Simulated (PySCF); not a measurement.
**SiH3I (SMILES [SiH3]I): levels of theory compared**

Aim: a comparison of 5 runs (B2PLYP/def2-TZVP, BHLYP/def2-TZVP, M06-2X/def2-TZVP, PBE0/def2-TZVP, SCS-MP2/def2-TZVP) of SiH3I. Input form: a Python script.

The calculation is run with PySCF 2.14.0.

3 further runs of the same task are left out: 3 set aside as unsound or not needed. Runs told in other sessions of the task aren't counted.

## Step 1: Starting point

The species is SiH3I (5 atoms), meant as a singlet with charge 0. As SMILES, `[SiH3]I`. Geometry: relaxed at PBE0-D4/def2-TZVP.

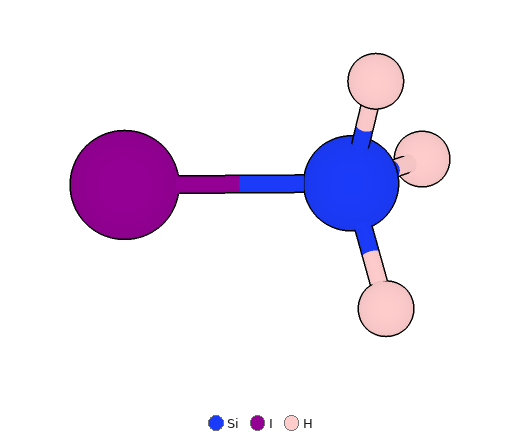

Viewed from a chosen angle; silicon blue, iodine purple, hydrogen pink.

## Step 2: A single-point energy at B2PLYP/def2-TZVP (core potential) (run 1)

start.xyz reads:

```xyz
5
H3ISi
Si    -0.165600     0.069300    -0.077300
I      1.907700    -0.923300     0.737800
H     -1.144400     0.089000     1.033900
H     -0.671300    -0.755700    -1.198400
H      0.123500     1.447000    -0.537300
```

calc.py reads:

```python
from pyscf import gto, dft, mp

mol = gto.M(
    atom='start.xyz',
    basis='def2-tzvp',
    charge=0,
    verbose=3,
    ecp={'I': 'def2-svp'},
    max_memory=1860,
    spin=0,
)

mf = dft.RKS(mol, xc='0.53*HF + 0.47*B88, 0.73*LYP')
mf.conv_tol = 1e-10
mf.grids.level = 5
mf.kernel()
if not mf.converged:
    mf = mf.newton().run(mf.mo_coeff, mf.mo_occ)

pt = mp.MP2(mf, frozen=9).run()
energy = mf.e_tot + 0.27 * pt.e_corr
print('PT2 part  %.8f' % (0.27 * pt.e_corr))
print('Final energy', energy)
```

Run with:

```
OMP_NUM_THREADS=1 python calc.py
```

The log of the run:

```text
converged SCF energy = -588.551645698986
E(RMP2) = -589.271460390317  E_corr = -0.719814691330741
E(SCS-RMP2) = -589.214164788324  E_corr = -0.66251908933778
PT2 part  -0.19434997
Final energy -588.7459956656456
```

Wall time 16 s (1 thread of Arm Neoverse V2, shared host); peak memory 0.54 GiB.

## Step 3: The energy at BHLYP/def2-TZVP (core potential) (run 2)

calc.py reads:

```python
# [SiH3]I
from pyscf import gto, dft

mol = gto.M(
    atom='''
Si    -0.312939     0.130958    -0.146076
I      3.605031    -1.744784     1.394240
H     -2.162603     0.168186     1.953788
H     -1.268573    -1.428066    -2.264648
H      0.233381     2.734434    -1.015350
''',
    ecp={'I': 'def2-svp'},
    spin=0,
    unit='bohr',
    max_memory=1860,
    verbose=3,
    basis='def2-tzvp',
)

myscf = dft.RKS(mol)
myscf.xc = 'bhandhlyp'
myscf.conv_tol = 1e-10
myscf.grids.level = 5
myscf.kernel()
if not myscf.converged:
    myscf = myscf.newton().run(myscf.mo_coeff, myscf.mo_occ)

energy = myscf.e_tot
print(f'total energy: {energy:.8f} hartree')
```

Run with:

```
OMP_NUM_THREADS=1 python calc.py
```

The log of the run:

```text
converged SCF energy = -588.993186961886
total energy: -588.99318696 hartree
```

Run time: 15 s. Hardware: 1 thread of Arm Neoverse V2, shared host; peak memory 0.54 GiB.

Run 3 isn't shown in full; the table further down has it.

## Step 4: A single-point energy at PBE0/def2-TZVP (core potential) (run 4)

calc.py reads:

```python
from pyscf import gto, dft

mol = gto.Mole()
mol.atom = [
    ('Si', (-0.165600, 0.069300, -0.077300)),
    ('I', (1.907700, -0.923300, 0.737800)),
    ('H', (-1.144400, 0.089000, 1.033900)),
    ('H', (-0.671300, -0.755700, -1.198400)),
    ('H', (0.123500, 1.447000, -0.537300)),
]
mol.charge = 0
mol.ecp = {'I': 'def2-svp'}
mol.spin = 0
mol.basis = 'def2-tzvp'
mol.max_memory = 1860
mol.verbose = 3
mol.build()

mf = dft.RKS(mol, xc='pbe0')
mf.conv_tol = 1e-10
mf.grids.level = 5
mf.kernel()
if not mf.converged:
    mf = mf.newton().run(mf.mo_coeff, mf.mo_occ)

energy = mf.e_tot
print(f'total energy: {energy:.8f} hartree')
```

Run with:

```
OMP_NUM_THREADS=1 python calc.py
```

The log of the run:

```text
converged SCF energy = -588.92859369417
total energy: -588.92859369 hartree
```

It took 15 s on 1 thread of Arm Neoverse V2, shared host; peak memory 0.54 GiB.

## Step 5: The energy at SCS-MP2/def2-TZVP (core potential) (run 5)

job.py reads:

```python
from pyscf import gto, mp

system = gto.M(
    atom=[
    ('Si', (-0.165600, 0.069300, -0.077300)),
    ('I', (1.907700, -0.923300, 0.737800)),
    ('H', (-1.144400, 0.089000, 1.033900)),
    ('H', (-0.671300, -0.755700, -1.198400)),
    ('H', (0.123500, 1.447000, -0.537300)),
],
    ecp={'I': 'def2-svp'},
    basis='def2-tzvp',
    spin=0,
    max_memory=1860,
    verbose=4,
)

mf = system.RHF()
mf.conv_tol = 1e-10
mf.kernel()
if not mf.converged:
    mf = mf.newton().run(mf.mo_coeff, mf.mo_occ)

pt = mp.MP2(mf, frozen=9).run()
e_tot = mf.e_tot + 1.2 * pt.e_corr_os + pt.e_corr_ss / 3
print(f'total energy: {e_tot:.8f} hartree')
```

Run with:

```
OMP_NUM_THREADS=1 python job.py
```

The log of the run:

```text
PySCF version 2.14.0

[... 61 lines left out ...]
converged SCF energy = -587.385274856382
[... 1 line left out ...]
******** <class 'pyscf.mp.mp2.RMP2'> ********
nocc = 12, nmo = 96
frozen orbitals 9
E(RMP2) = -588.002334402953  E_corr = -0.617059546570432
E(SCS-RMP2) = -587.951731203174  E_corr = -0.566456346792277
E_corr(same-spin) = -0.200786664337201
E_corr(oppo-spin) = -0.416272882233231
total energy: -587.95173120 hartree
```

It took 2.9 s on 1 thread of Arm Neoverse V2, shared host; peak memory 0.28 GiB.

## Step 6: All runs side by side

| run | level | frozen core orbitals | integration grid | energy (Eh) | dipole moment (D) of the reference | HOMO energy (eV) | LUMO energy (eV) | wall time |
| --- | --- | --- | --- | --- | --- | --- | --- | --- |
| 1 | B2PLYP/def2-TZVP (core potential) | 9 | 5 | -588.745996 | 1.26 | -8.62 | 0.39 | 16 s |
| 2 | BHLYP/def2-TZVP (core potential) | – | 5 | -588.993187 | 1.25 | -8.69 | 0.10 | 15 s |
| 3 | M06-2X/def2-TZVP (core potential) | – | 5 | -588.936599 | 1.35 | -8.85 | 0.01 | 33 s |
| 4 | PBE0/def2-TZVP (core potential) | – | 5 | -588.928594 | 1.14 | -7.73 | -0.79 | 15 s |
| 5 | SCS-MP2/def2-TZVP (core potential) | 9 | – | -587.951731 | 1.42 | -10.23 | 2.34 | 2.9 s |

## Step 7: Results

```
                                          quantity          value
                               run 5: total energy  -587.95173 Eh
       run 5: dipole moment (Hartree–Fock density)         1.42 D
        run 5: HOMO energy (Hartree–Fock orbitals)      -10.23 eV
        run 5: LUMO energy (Hartree–Fock orbitals)        2.34 eV
      run 5: HOMO–LUMO gap (Hartree–Fock orbitals)       12.58 eV
run 5: correlation energy (9 core orbitals frozen)     -566.5 mEh
```

Over runs 1, 2, 3, 4 the dipole moment (its size) runs from 1.14 D (PBE0/def2-TZVP) to 1.35 D (M06-2X/def2-TZVP). Over runs 1, 2, 3, 4 the HOMO–LUMO gap runs from 6.95 eV (PBE0/def2-TZVP) to 9.01 eV (B2PLYP/def2-TZVP). A double hybrid's value is that of its SCF part. Totals of different functionals can't be ranked against each other. All runs together took 82 s, the longest 33 s.
